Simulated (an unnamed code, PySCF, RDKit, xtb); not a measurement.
# Which structure has the formula BSi2H5F2?

Only the formula BSi2H5F2 is given. Aim: find the structure of lowest free energy at 298.15 K, then its properties.

Plan: many cheap relaxations first (GFN2-xTB), then density-functional screening, relaxation at r2SCAN-D4/def2-SVP, vibrations and a final energy. The numbers are computed, not measured.

7 further runs of the same task are left out: 7 set aside as unsound or not needed.

### 1 Candidates

A program enumerates the bonding patterns with one Lewis structure each (two rings at most, one unusual centre or charged pair), with their diastereomers. O–O, O–halogen and N–halogen bonds and N–N–N chains are not drawn. That gives 20 candidates.

c014 B[Si](F)(F)[SiH3]; c156 F[SiH2][B@H-](F)[SiH2+]; c297 F[BH-](F)[SiH+][SiH3]; c309 F[SiH2]B(F)[SiH3]; c318 B[SiH2][SiH](F)F; c372 FB[SiH2][SiH2]F; c392 F[BH2-][SiH+][SiH2]F; c400 B[Si@H](F)[SiH2]F; c487 F[B-](F)([SiH2+])[SiH3]; c495 F[SiH](F)B[SiH3]; c587 FB(F)[SiH2][SiH3]; c618 F[SiH2]B[SiH2]F; c638 F[SiH+][BH2-][SiH2]F; c641 F[SiH+][B@H-](F)[SiH3]; c645 [BH3-][SiH+][SiH](F)F; c652 FB[Si@H](F)[SiH3]; c653 F[Si+](F)[BH2-][SiH3]; c802 F[BH2-][Si+](F)[SiH3]; c913 [BH3-][Si+](F)[SiH2]F; c984 F[SiH](F)[BH2-][SiH2+].

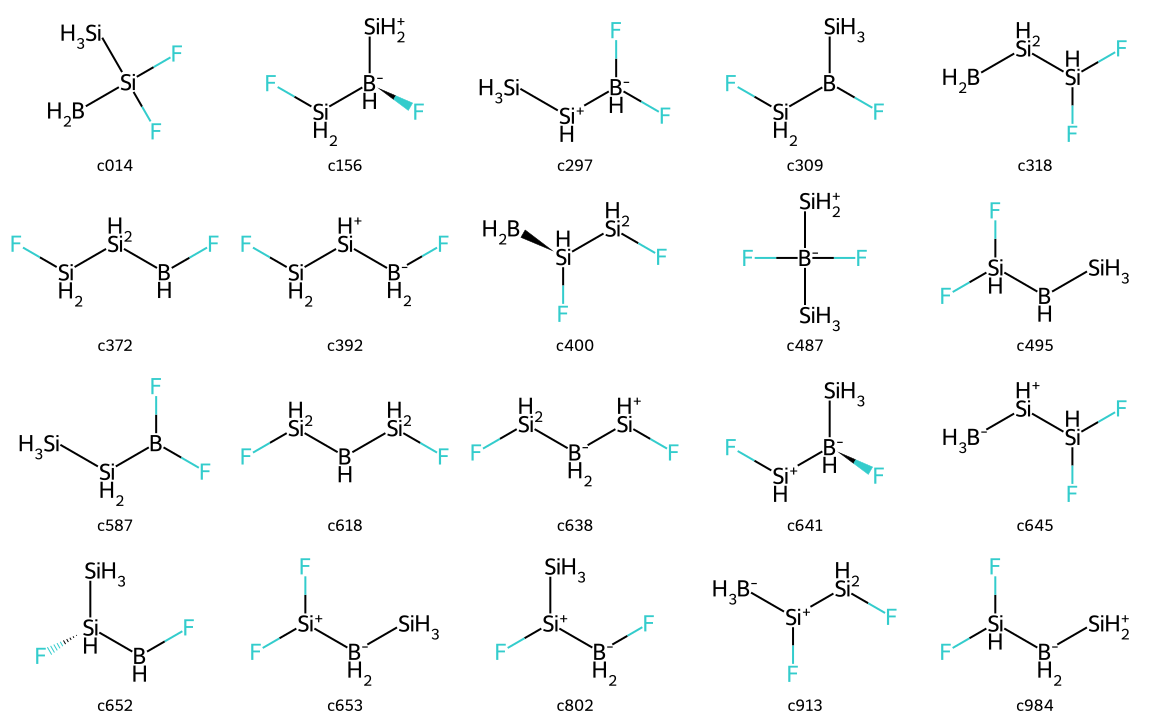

Structural formulas of the candidates.

Candidates are built by distance geometry, with a force field where one applies, in up to four conformers (letters a to d). 9 starts with atoms placed at random are added, to find patterns that the rules miss.

### 2 Cheap relaxation of all starts

All 48 starts are relaxed the same way. One of them, c309a (enumerated, embedded by distance geometry and UFF), in full:

The input, start.xyz:

```xyz
10
c309a
B     -1.429690     0.224925     1.758788
F     -3.412000     2.141435     2.796265
F     -1.487979    -0.527776     3.028848
Si    -2.446695     1.795530     1.475944
Si    -0.243407    -0.505471     0.378434
H     -3.350996     1.533628     0.309584
H     -1.503502     2.935982     1.154379
H     -1.019656    -0.758411    -0.813503
H      0.773269     0.579534     0.028905
H      0.490320    -1.636448     0.834476
```

Run with:

```
$ xtb start.xyz --gfn 2 --opt
```

Output, cut to the lines that bear on the results:

```text
* xtb version 6.7.1
[...]
          :  # basis functions                  37          :
[...]
          :  # electrons                        30          :
[...]
          :  Hamiltonian                  GFN2-xTB          :
[...]
          :  net charge                          0          :
          :  unpaired electrons                  0          :
[...]
   *** convergence criteria satisfied after 13 iterations ***
[...]
   *** GEOMETRY OPTIMIZATION CONVERGED AFTER 12 ITERATIONS ***
[...]
   *** convergence criteria satisfied after 3 iterations ***
[...]
         ::                     SUMMARY                     ::
         :::::::::::::::::::::::::::::::::::::::::::::::::::::
         :: total energy             -16.781525707367 Eh    ::
         :: gradient norm              0.000213940783 Eh/a0 ::
         :: HOMO-LUMO gap              2.245104294127 eV    ::
         ::.................................................::
         :: SCC energy               -16.865345278500 Eh    ::
         :: -> isotropic ES            0.054195604732 Eh    ::
         :: -> anisotropic ES          0.003997639427 Eh    ::
         :: -> anisotropic XC         -0.000481731931 Eh    ::
         :: -> dispersion             -0.005627903269 Eh    ::
         :: repulsion energy           0.083819571132 Eh    ::
         :: add. restraining           0.000000000000 Eh    ::
         :: total charge              -0.000000000000 e     ::
         :::::::::::::::::::::::::::::::::::::::::::::::::::::
[...]
        15        2.0000           -0.3761668             -10.2360 (HOMO)
        16                         -0.2936607              -7.9909 (LUMO)
[...]
          | TOTAL ENERGY              -16.781525707367 Eh   |
          | GRADIENT NORM               0.000213940783 Eh/α |
          | HOMO-LUMO GAP               2.245104294127 eV   |
           -------------------------------------------------
[...]
```

### 3 Distinct minima at GFN2-xTB

47 of the 48 relaxations converged; 5 ended on a minimum already found. 42 distinct structures remain, the lowest 22 here:

```csv
label,start,SMILES after,spin,energy (kcal/mol)
c984a,drawn,[F][SiH]([F])[BH2][SiH2] ‡,singlet,0.0
c638b,drawn,[F][SiH][BH2][SiH2][F] ‡,singlet,2.3
c638a,drawn,[F][SiH][BH2][SiH2][F] ‡,singlet,6.3
c638c,drawn,[F][SiH][BH2][SiH2][F] ‡,singlet,6.3
c913a,drawn,[BH3][Si]([F])[SiH2][F] ‡,singlet,9.2
c645a,drawn,[BH3][SiH][SiH]([F])[F] ‡,singlet,10.9
c653a,drawn,[F][Si]([F])[BH2][SiH3] ‡,singlet,12.2
c400b,drawn,B[Si@H](F)[SiH2]F,singlet,14.3
c400a,drawn,B[Si@H](F)[SiH2]F,singlet,15.1
c618a,drawn,F[SiH2]B[SiH2]F,singlet,15.5
c618c,drawn,F[SiH2]B[SiH2]F,singlet,15.7
c618b,drawn,F[SiH2]B[SiH2]F,singlet,16.0
c318b,drawn,B[SiH2][SiH](F)F,singlet,16.6
c318a,drawn,B[SiH2][SiH](F)F,singlet,17.9
c495a,drawn,F[SiH](F)B[SiH3],singlet,18.1
c014a,drawn,B[Si](F)(F)[SiH3],singlet,18.2
c495c,drawn,F[SiH](F)B[SiH3],singlet,18.2
c495b,drawn,F[SiH](F)B[SiH3],singlet,18.2
c372a,drawn,FB[SiH2][SiH2]F,singlet,23.1
c652a,drawn,FB[Si@H](F)[SiH3],singlet,23.5
c392a,drawn,[F][BH2][SiH][SiH2][F] ‡,singlet,26.7
c392b,drawn,[F][BH2][SiH][SiH2][F] ‡,singlet,27.6
```

‡ marks the bonded skeleton alone, with all bonds drawn single: no Lewis structure was assigned that passes a check against the bond lengths.

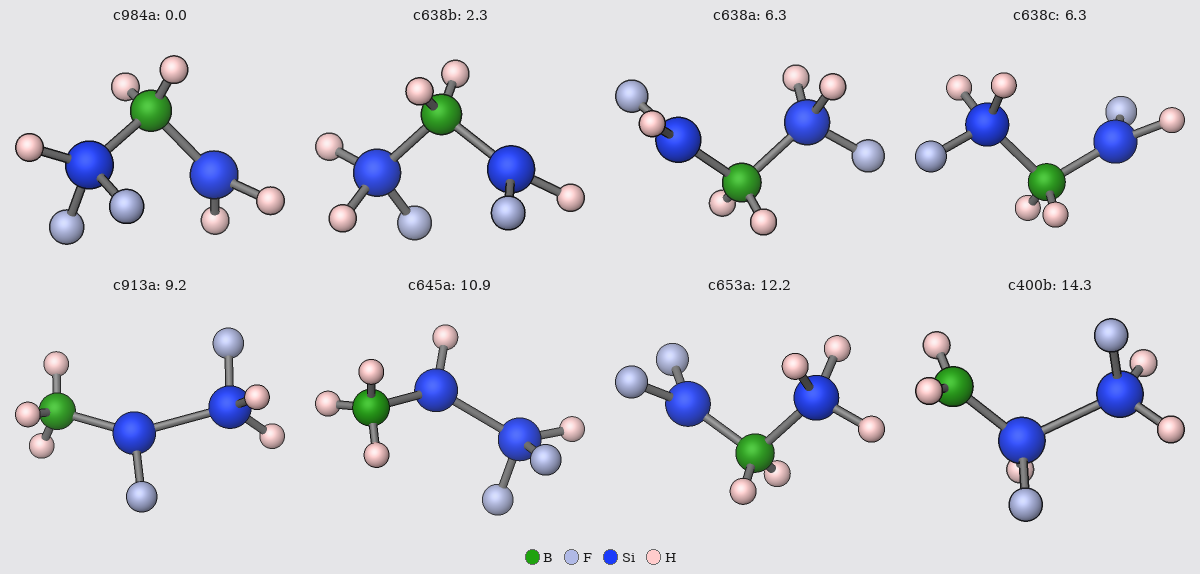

The 8 lowest minima that did not fall apart, with their GFN2-xTB energies in kcal/mol.

### 4 Single points on the low minima

A choice of the minima (the low ones first, few conformers of a pattern, up to a cap) and the lowest that fell apart get a single point at r2SCAN-D4/def2-SVP on the tight-binding geometry, and one at HF/STO-3G for comparison. The lowest singlets are also tried as triplets at the same geometry (label ending in t). Within 40 kcal/mol but not screened, among others: c638c, c618b, c495b, c652a, c392a, c392b, c392c, c124, c309a, c802b and 5 more. The first, c984a:

The input, input.yaml:

```yaml
crystal:
  periodic: [false, false, false]
  atoms:
    - {symbol: B, position_ang: [0.840230, -1.591535, -0.985115]}
    - {symbol: F, position_ang: [-1.126291, -0.164390, 0.731950]}
    - {symbol: F, position_ang: [-2.126063, -1.729142, -0.825630]}
    - {symbol: Si, position_ang: [-0.894035, -0.661766, -0.802613]}
    - {symbol: Si, position_ang: [0.690779, -2.895053, 0.429252]}
    - {symbol: H, position_ang: [-1.450094, 0.449961, -1.563737]}
    - {symbol: H, position_ang: [0.936815, -2.108370, -2.060679]}
    - {symbol: H, position_ang: [1.753229, -0.838474, -0.804244]}
    - {symbol: H, position_ang: [0.048941, -4.228847, 0.445964]}
    - {symbol: H, position_ang: [0.982154, -2.781888, 1.876220]}
basis:
  gaussian:
    orbitals: def2-SVP
total_charge: 0
hamiltonian:
  xc: r2scan
  dispersion: d4
scf:
  lower_state_search: "off"
output: {orbitals: {seedname: orbitals}}
```

Run with:

```
$ dft run input.yaml --threads 2 --pin off --max-ram 4350MiB --events-out events.jsonl --progress --plain --runs-dir runs
```

Output, cut to the lines that bear on the results:

```text
Warning: RAYON_NUM_THREADS=2 ignored (pool sized by the plan → 2); use --threads N
Functional definition: r2SCAN
  name "r2SCAN"
[...]
1132 factors; their error is unknown
[...]
mean field -21934.19258920 eV, -806.0667101233 hartree, gradient 1.5e-6 eV, S^2 0.000000; 0 other end points of the search recorded, 0 dependent functions left out
reference -21934.19259941 eV, -806.0667104987 hartree; 28, 28 occupied and 75, 75 virtual orbitals, 1132 factors
Total energy: -21934.24837958 eV, -806.0687603819 hartree
Checks for a lower state left out: stability, starts, cluster_reference, orbital_swaps, neighbouring_geometries, increment
```

It took 0.96 s on 2 threads of Intel Xeon 6975P-C (Granite Rapids), shared host.

Relative energies in kcal/mol, each column from its lowest structure that stays in one piece:

```csv
label,SMILES,spin,GFN2-xTB,HF/STO-3G,r2SCAN-D4/def2-SVP
c372a,FB[SiH2][SiH2]F,singlet,23.1,0.0,0.0
c653a,[F][Si]([F])[BH2][SiH3] ‡,singlet,12.2,40.3,1.3
c318b,B[SiH2][SiH](F)F,singlet,16.6,31.8,5.4
c318a,B[SiH2][SiH](F)F,singlet,17.9,33.1,7.1
c495c,F[SiH](F)B[SiH3],singlet,18.2,38.2,8.1
c495a,F[SiH](F)B[SiH3],singlet,18.1,39.2,8.3
c984a,[F][SiH]([F])[BH2][SiH2] ‡,singlet,0.0,60.4,8.4
c014a,B[Si](F)(F)[SiH3],singlet,18.2,32.0,8.4
c638b,[F][SiH][BH2][SiH2][F] ‡,singlet,2.3,55.6,10.2
c638a,[F][SiH][BH2][SiH2][F] ‡,singlet,6.3,56.7,12.2
c618a,F[SiH2]B[SiH2]F,singlet,15.5,42.9,13.8
c400b,B[Si@H](F)[SiH2]F,singlet,14.3,38.0,14.9
c400a,B[Si@H](F)[SiH2]F,singlet,15.1,37.8,15.0
c618c,F[SiH2]B[SiH2]F,singlet,15.7,44.1,16.0
c913a,[BH3][Si]([F])[SiH2][F] ‡,singlet,9.2,60.1,24.7
c645a,[BH3][SiH][SiH]([F])[F] ‡,singlet,10.9,73.3,28.8
c347,[F][BH][SiH].[F][SiH3] ‡,singlet,51.9,88.0,58.8
c318bt,B[SiH2][SiH](F)F,triplet,–,–,80.4
c372at,FB[SiH2][SiH2]F,triplet,–,–,85.8
c653at,[F][Si]([F])[BH2][SiH3] ‡,triplet,–,–,93.3
```

‡ marks the bonded skeleton alone, with all bonds drawn single: no Lewis structure was assigned that passes a check against the bond lengths.

Measured from c372a, GFN2-xTB misplaces c645a by 41 kcal/mol against r2SCAN-D4/def2-SVP, so minima dropped on its energies alone could hide the lowest isomer.

(Part 1 of 3 ends here.)
